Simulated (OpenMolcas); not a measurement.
# Excited-state calculation of AlBH$_{4}$ (part 4 of 4)

AlBH$_{4}$, SMILES [BH2][AlH2]; CASPT2/ANO-L-VDZP (OpenMolcas 26.06). The geometry comes from this level: GFN2-xTB.

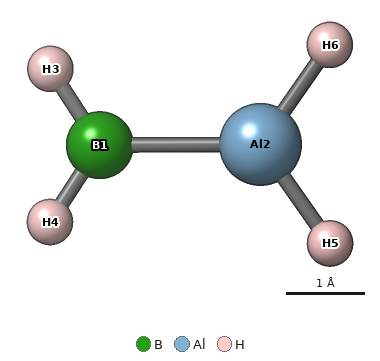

Figure 1. The structure as given in the input (ball-and-stick view, seen on its broad side; atoms are numbered from 1 in the order of the input). Sticks mark near contacts.

### Log, continued
```
--------------------------------------------------------------------------------------------------------------
 Report on small energy denominators, large coefficients, and large energy contributions.
CASE  SYMM ACTIVE-MIX  NON-ACTIVE INDICES          DENOMINATOR     RHS VALUE       COEFFICIENT     CONTRIBUTION
VJTIP    1  Mu1.0001  In1.007 In1.007               1.15337308     -0.07020148      0.05835219     -0.00409641
VJTIP    1  Mu1.0001  In1.008 In1.008               0.86051392     -0.03509625      0.03967959     -0.00139260
VJTIP    1  Mu1.0001  In1.009 In1.009               0.76740482     -0.02580051      0.03170114     -0.00081791
VJTIP    1  Mu1.0001  In1.010 In1.010               0.62319775     -0.01837513      0.02844846     -0.00052274
AIVX     1  Mu1.0002  In1.008 Se1.013               0.78765481      0.04673171     -0.05620821     -0.00262671
AIVX     1  Mu1.0002  In1.008 Se1.023               0.97758964     -0.03566961      0.03509306     -0.00125176
AIVX     1  Mu1.0002  In1.007 Se1.026               1.24209858      0.03229070     -0.02535734     -0.00081881
VJAIP    1  Mu1.0001  Se1.021 In1.009 In1.007       1.27838053      0.04923976     -0.03760918     -0.00185187
VJAIP    1  Mu1.0001  Se1.021 In1.010 In1.008       1.05984742      0.02736427     -0.02574429     -0.00070447
VJAIP    1  Mu1.0001  Se1.020 In1.010 In1.010       0.93262505     -0.02541153      0.02793997     -0.00071000
BVATP    1  Mu1.0001  Se1.013 Se1.013               0.69396173      0.04209651     -0.05600731     -0.00235771
BVATP    1  Mu1.0001  Se1.023 Se1.013               0.88389657     -0.04777399      0.05141055     -0.00245609
BVATP    1  Mu1.0001  Se1.023 Se1.023               1.07383141      0.03531704     -0.03177738     -0.00112228
BVATP    1  Mu1.0001  Se1.026 Se1.013               1.00197592     -0.02857011      0.02739873     -0.00078278
BJAIP    1  Se1.027 In1.009 Se1.027 In1.009         1.91247996      0.05061288     -0.02612071     -0.00132204
--

********************************************************************************
  CASPT2 PROPERTY SECTION
--------------------------------------------------------------------------------
 * TypeIndex information is IGNORED *

      Mulliken population Analysis:
      -----------------------------

++    Molecular charges:
      ------------------

      Mulliken charges per centre and basis function type
      ---------------------------------------------------

                B1      AL2     H3      H4      H5      H6
      1s       1.9983  2.0000  0.6670  0.6669  1.0208  1.0208
      2s       1.0194  1.9978  0.0247  0.0246  0.0200  0.0200
      2px      1.1376  1.9974  0.0130  0.0131  0.0115  0.0115
      2pz      0.1276  1.9997  0.0083  0.0083  0.0086  0.0086
      2py      1.2388  1.9998  0.0231  0.0231  0.0055  0.0055
      3s       0.0086  0.8417  0.0000  0.0000  0.0000  0.0000
      3px      0.0653  0.5774  0.0000  0.0000  0.0000  0.0000
      3pz     -0.0088  0.2464  0.0000  0.0000  0.0000  0.0000
      3py      0.0032  0.5547  0.0000  0.0000  0.0000  0.0000
      4s       0.0000  0.0037  0.0000  0.0000  0.0000  0.0000
      3d2+     0.0176  0.0252  0.0000  0.0000  0.0000  0.0000
      3d1+     0.0558  0.1792  0.0000  0.0000  0.0000  0.0000
      3d0      0.0121  0.0394  0.0000  0.0000  0.0000  0.0000
      3d1-     0.0309  0.1152  0.0000  0.0000  0.0000  0.0000
      3d2-     0.0056  0.0039  0.0000  0.0000  0.0000  0.0000
      4px      0.0000  0.0903  0.0000  0.0000  0.0000  0.0000
      4pz      0.0000  0.0042  0.0000  0.0000  0.0000  0.0000
      4py      0.0000  0.0071  0.0000  0.0000  0.0000  0.0000
      Total    5.7120 12.6831  0.7361  0.7360  1.0664  1.0664

      N-E     -0.7120  0.3169  0.2639  0.2640 -0.0664 -0.0664

      Total electronic charge=   22.000000

      Total            charge=   -0.000000
--

      Expectation values of various properties:
      -----------------------------------------

++    Molecular properties:
      ---------------------

      Charge (e):
                      =   -0.0000
      Dipole Moment (debye):
      Origin of the operator (angstrom)=   -0.0001    0.0001    1.4524
                   X=  1.1987E-03               Y=  6.8646E-04               Z=  6.0701E-01           Total=  6.0701E-01
      Quadrupole Moment (debye*angstrom):
      Origin of the operator (angstrom)=   -0.0001    0.0001    1.4524
                  XX= -2.5479E+01              XY= -9.0234E-02              XZ=  2.0297E-03              YY= -2.8487E+01
                  YZ= -9.2695E-03              ZZ= -2.1804E+01
      In traceless form (debye*angstrom)
                  XX= -3.3335E-01              XY= -1.3535E-01              XZ=  3.0446E-03              YY= -4.8459E+00
                  YZ= -1.3904E-02              ZZ=  5.1792E+00
--

--

  Total CASPT2 energies:

  State-specific CASPT2 energies obtained using
  rotated states do not have a well-defined physical
  meaning, however they can be extracted from the
  diagonal of the effective Hamiltonian.

++ Multi-State CASPT2 section:
********************************************************************************
  MULTI-STATE CASPT2 SECTION
--------------------------------------------------------------------------------

  Output diagonal energies have been shifted. Add    269.00000000000000

  Effective Hamiltonian matrix (Symmetric):

                1               2               3
   1      -538.01869128
   2        -0.00000206   -537.89943077
   3         0.02097912      0.00000928   -537.75943448

       Total XDW-CASPT2 energies:
::    XDW-CASPT2 Root  1     Total energy:   -269.02037794
::    XDW-CASPT2 Root  2     Total energy:   -268.89943077
::    XDW-CASPT2 Root  3     Total energy:   -268.75774782

       Eigenvectors:
            0.99678373     -0.00002817      0.08013861
            0.00002311      1.00000000      0.00006412
           -0.08013861     -0.00006206      0.99678373

       In terms of the input states:
            0.99996448      0.00001781     -0.00842875
           -0.00001751      1.00000000      0.00003484
            0.00842875     -0.00003469      0.99996448

--

  THE ORIGINAL CI ARRAYS ARE NOW MIXED AS LINEAR
  COMBINATIONS, GIVEN BY THE EIGENVECTORS.
  A NEW JOBIPH FILE NAMED 'JOBMIX' IS PREPARED.
********************************************************************************

++ Mixed CI coefficients:
  The CI coefficients for the MIXED state nr.   1
--------------------------------------------------------------------------------
 CI COEFFICIENTS LARGER THAN  5.00E-02
  Occupation of active orbitals, and spin coupling
  of open shells. (u,d: Spin up or down).
  SGUGA info is (Midvert:IsyUp:UpperWalk/LowerWalk)
        Conf  SGUGA info        Occupation    Coefficient         Weight
           2  ( 2:1:   1/   1)   ud              0.384350       0.147725
           3  ( 3:1:   1/   1)   02              0.923164       0.852232

  The CI coefficients for the MIXED state nr.   2
--------------------------------------------------------------------------------
 CI COEFFICIENTS LARGER THAN  5.00E-02
  Occupation of active orbitals, and spin coupling
  of open shells. (u,d: Spin up or down).
  SGUGA info is (Midvert:IsyUp:UpperWalk/LowerWalk)
        Conf  SGUGA info        Occupation    Coefficient         Weight
           1  ( 1:1:   1/   1)   20              0.356819       0.127320
           2  ( 2:1:   1/   1)   ud              0.863306       0.745296
           3  ( 3:1:   1/   1)   02             -0.356909       0.127384

  The CI coefficients for the MIXED state nr.   3
--------------------------------------------------------------------------------
 CI COEFFICIENTS LARGER THAN  5.00E-02
  Occupation of active orbitals, and spin coupling
  of open shells. (u,d: Spin up or down).
  SGUGA info is (Midvert:IsyUp:UpperWalk/LowerWalk)
        Conf  SGUGA info        Occupation    Coefficient         Weight
           1  ( 1:1:   1/   1)   20              0.934151       0.872638
           2  ( 2:1:   1/   1)   ud             -0.327076       0.106978
           3  ( 3:1:   1/   1)   02              0.142771       0.020384

--

--- Stop Module: caspt2 /rc=_RC_ALL_IS_WELL_ ---

.##################.
.# Happy landing! #.
.##################.

    Timing: Wall=3.67 User=3.22 System=0.44
```

This output came from the following input.

### Input file
```
* AlBH4 CASPT2
>>> EXPORT MOLCAS_PRINT=2

&GATEWAY
  XBAS
  B.ANO-L-VDZP
  Al.ANO-L-VDZP
  H.ANO-L-VDZP
  End of Basis
  ZMAT
  B1
  Al2 1 2.086937
  H3 1 1.179995 2 123.18145
  H4 1 1.18006 3 113.729 2 179.86467
  H5 2 1.565252 1 125.14566 3 -177.50239
  H6 2 1.565226 5 109.61649 1 179.9595
  End of ZMAT
  RICD

&SEWARD

&RASSCF
  FileOrb
  $CurrDir/step2.RasOrb
  Spin
  1
  Nactel
  2 0 0
  Inactive
  10
  Ras2
  2
  CIRoot
  3 3 1
  OrbListing
  Few
  OrbAppear
  Compact

&CASPT2
  XMultistate
  all
  DWMS
  1
  DWType
  2
  Imaginary
  0.2
  Properties
```

Command:
```bash
export MOLCAS_MEM=1860
pymolcas step7.input > step7.log
```

### Summary

| quantity | value |
| --- | --- |
| outcome | converged |
| total energy | −269.020378 hartree |
| CASSCF energy | −268.874127 hartree |
| basis functions | 52 |
| hardware | 1 thread of Arm Neoverse V2, 24 GiB of memory available, shared host |
| wall time | 3.9 s |
| peak memory | 0.084 GiB |

### Notes

Settings noted for this run: pprop set to true (from default).
